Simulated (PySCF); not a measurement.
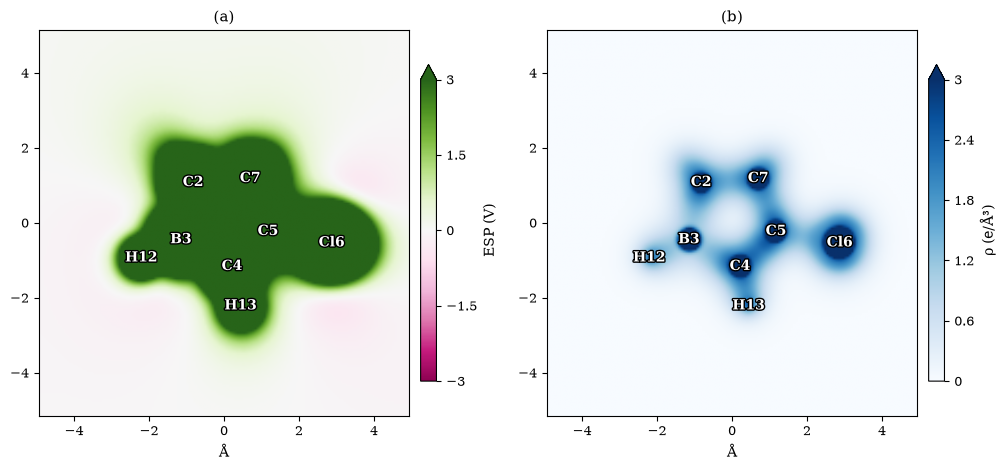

Figure 1: C4H8BClSi. (a) electrostatic potential; (b) electron density on the plane of atoms B3, C4 and H13.

Geometry: GFN2-xTB.

Theory: PySCF, PBE0/def2-SVPD, SCF density, gas phase.

The calculation's input:

```
{"job": {"kind": "uv", "xc": "PBE0", "basis": "def2-SVPD", "nstates": 8, "ntriplets": 3}, "charge": 0, "multiplicity": 1}
Si     2.035384     0.120705     0.010511
C      0.328553    -0.522249    -0.578905
B     -0.458982     0.646407    -1.261363
C     -1.583087     1.015373    -0.284811
C     -1.570991     0.127740     0.719470
Cl    -2.641518     0.118963     2.068442
C     -0.532066    -0.936893     0.626554
H      2.854343     0.495710    -1.141755
H      1.861241     1.266420     0.905205
H      2.691076    -0.967392     0.747050
H      0.538486    -1.375882    -1.225057
H     -0.225753     1.136733    -2.293768
H     -2.309004     1.811911    -0.328074
H     -1.011912    -1.903155     0.448813
H      0.019816    -1.026403     1.565776
```

Command:

```sh
OMP_NUM_THREADS=1 python probes_run.py task.json out
```

Q: Read the bonding off the picture.

A:
- Atoms in the plane: C, B, Cl and H.
- C–C (1.34 Å): the density is about 2.3 e/Å³ at the midpoint.
- C–B (1.53 Å): ρ at the midpoint is about 1.5 e/Å³.
- C–Cl (1.72 Å): ρ at the midpoint is about 1.5 e/Å³.
- C–H (1.08 Å): ρ is about 2 e/Å³ halfway.
- C–C (1.49 Å): the density is about 1.8 e/Å³ at the midpoint.
- Outside the dense part of the molecule the potential is most negative (−0.4 V) near Cl6.

The TDDFT PBE0/def2-SVPD run behind this (15 atoms in its input) needed 52 s (wall time) on one thread of Arm Neoverse V1, with a peak memory of 0.89 GiB. The host was shared, so the time is rough.
